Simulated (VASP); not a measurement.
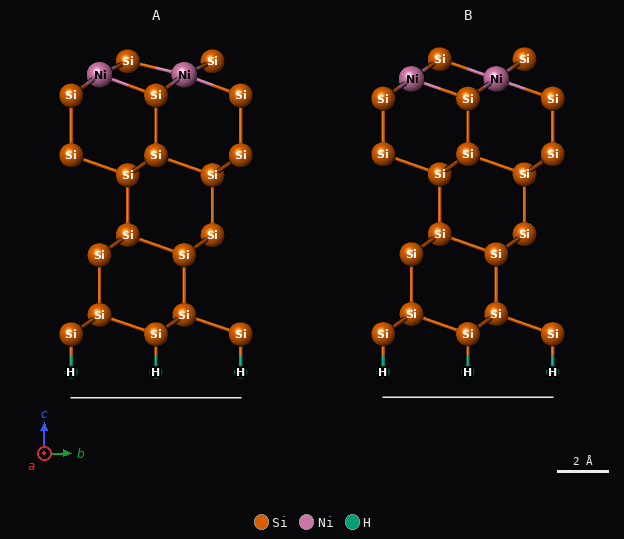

Two geometries of an interface cell of composition Si$_{8}$NiH, drawn at one scale. One is the start of a relaxation, the other its converged end. A ball-and-stick model of the 2 × 2 repeat of the cell, outlined in the plane, without the vacuum, seen along the a axis.

These are results of VASP, Kohn-Sham DFT of a periodic cell, PBE, VASP PAW PBE potentials, recommended, not measurements. Settings: plane-wave cutoff 240 eV; k-point mesh 10 × 10 × 1; occupations methfessel-paxton; smearing width 0.1 eV; no spin polarisation.

Question: Which of the two is the end point?

Answer: Structure A is the relaxed one. The run lets the atoms move in a fixed cell. The atom that moves furthest relative to the layer's centre is the Ni atom (0.17 Å along the normal (+c)). Largest moves by element: Ni 0.17 Å, Si 0.12 Å, H 0.02 Å. The cell doesn't change. Near-neighbour distances that change, for instance: Si–Si 2.200 → 2.364 Å, Ni–Si 2.364 → 2.295 Å, Ni–Si 2.364 → 2.378 Å, H–Si 1.500 → 1.511 Å. Bond angles that change, for instance: Si–Ni–Si 180.0° → 173.2°, Ni–Si–Ni 109.7° → 114.8°, Si–Ni–Si 109.7° → 114.8°. Over 22 geometry steps the energy falls by 0.248 eV per cell of the calculation. Largest force component: 2.3 eV/Å at the start, 0.019 eV/Å at the end.

Limits of the set-up: an element that often carries a moment was run without spin polarisation.

Time and hardware: the PBE relaxation behind this (10 atoms in its input) took 3.8 min of wall time on 4 MPI ranks of Intel Xeon 6975P-C (Granite Rapids). Command: `mpirun -np 4 vasp_std > vasp.out`. The host was shared with other jobs.
